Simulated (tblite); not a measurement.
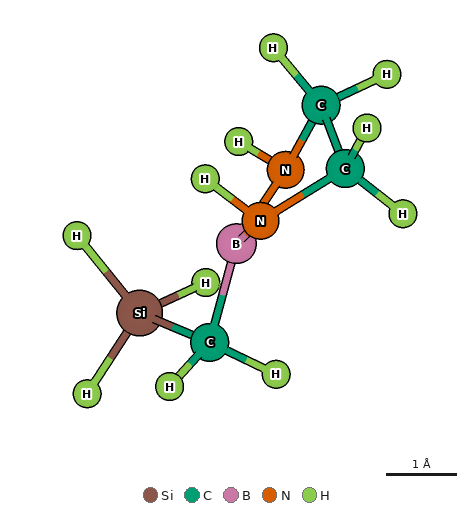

Starting structure of C3H11BN2Si (charge +1, multiplicity 2). A ball-and-stick model, seen from a free direction.

Computed with tblite, GFN2-xTB geometry optimisation, gas phase.

```xyz
18

Si   -2.7239   -0.1421    0.1345
C    -1.2724   -1.2874    0.3562
B     0.0001   -0.3209    0.4850
N     0.2651    0.7223   -0.6225
C     1.6255    1.1081   -0.3785
C     2.2395   -0.1832    0.1140
N     1.3351   -0.5837    1.1601
H    -2.5520    1.0056    1.0304
H    -3.9992   -0.8210    0.3852
H    -2.6845    0.3197   -1.2533
H    -1.3870   -1.9307    1.2599
H    -1.1190   -1.8670   -0.5683
H    -0.4258    1.4944   -0.5541
H     2.0892    1.3766   -1.3596
H     1.7498    1.9604    0.3068
H     2.2109   -0.8873   -0.7391
H     3.2801   -0.0293    0.4544
H     1.3598    0.0717    1.9831
```

Where does the relaxation end?

The largest move after the best rigid fit is that of H17, 1.77 Å. By element the largest moves are H 1.77 Å, C 0.74 Å, Si 0.63 Å, N 0.61 Å, B 0.55 Å. Some distances before and after: B3–N4 1.544 → 1.418 Å, B3–N7 1.519 → 1.418 Å, Si1–C2 1.862 → 1.961 Å, C2–B3 1.603 → 1.554 Å. Bond angles that change, for instance: B3–N7–H18 105.1° → 128.9°, B3–N4–H13 109.9° → 128.9°, B3–N7–C6 100.4° → 113.1°. Among other motions, torsion angles change about C5–C6 by about 50°, Si1–C2 by about 20°. Over 193 geometry steps the energy falls by 50.6 kcal/mol.

The structure at the end:

```xyz
18

Si   -2.7696   -0.0392    0.7576
C    -1.3707   -1.1535   -0.0467
B     0.0025   -0.4263   -0.0594
N     0.5263    0.4135   -1.0743
C     1.8203    0.9305   -0.7626
C     2.1418    0.3510    0.6182
N     0.9961   -0.4335    0.9516
H    -2.3306    0.2464    2.1240
H    -3.9694   -0.8660    0.6786
H    -2.8336    1.1807   -0.0482
H    -1.3561   -2.0724    0.5330
H    -1.7255   -1.3995   -1.0438
H     0.1204    0.6629   -1.9620
H     2.5600    0.6295   -1.5170
H     1.8152    2.0290   -0.7584
H     3.0530   -0.2628    0.6036
H     2.3133    1.1365    1.3666
H     0.9978   -0.9206    1.8334
```

The end point in the same view:

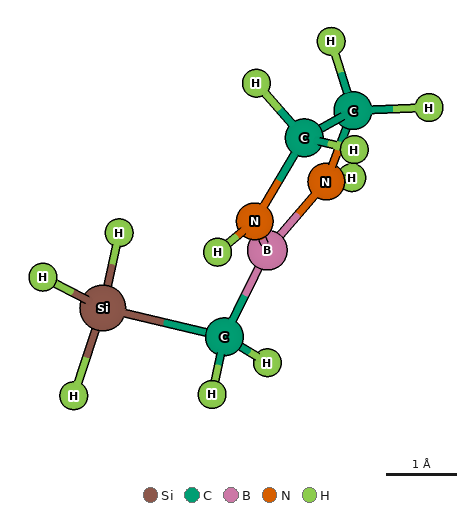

Timing: the GFN2-xTB geometry optimisation behind this (18 atoms in its input) needed 5 s of wall time on one thread of AMD EPYC, with a peak memory of 0.18 GiB. The host was shared, so the time is rough.
